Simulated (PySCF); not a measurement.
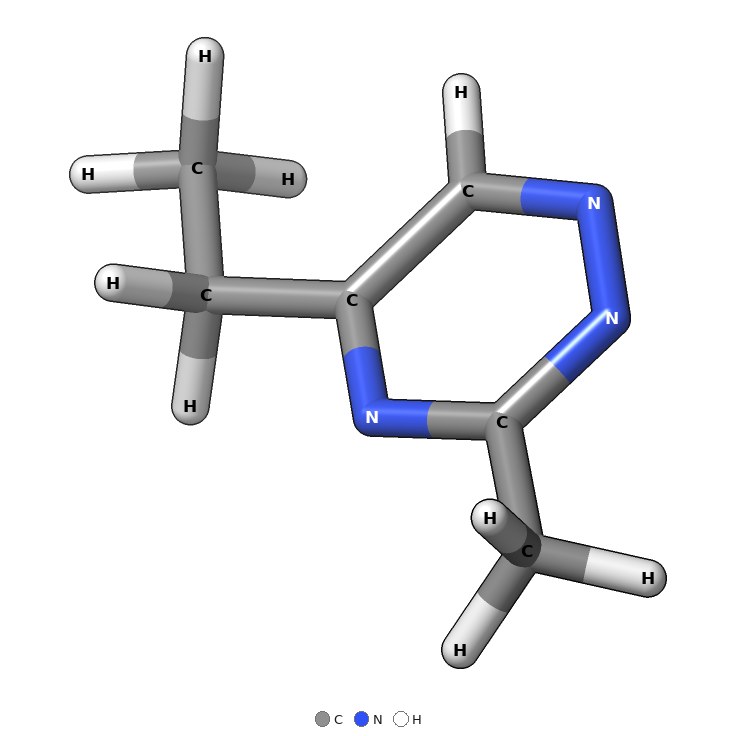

Geometry: an image of a reaction path computed with GFN2-xTB, not a minimum. Properties computed with PBE0/pcSseg-1, gas phase (PySCF 2.14.0).

What does the calculation give?

The species is C6H9N3 (`CCc1cnnc(C)n1`).
- dipole moment: 3.22 D
- HOMO energy (Kohn–Sham orbital): −6.58 eV
- LUMO energy (Kohn–Sham orbital): −1.78 eV
- HOMO–LUMO gap: 4.80 eV

The PBE0/pcSseg-1 NMR shielding run behind this (18 atoms in its input) took 71 s of wall time on one thread (processor not recorded).
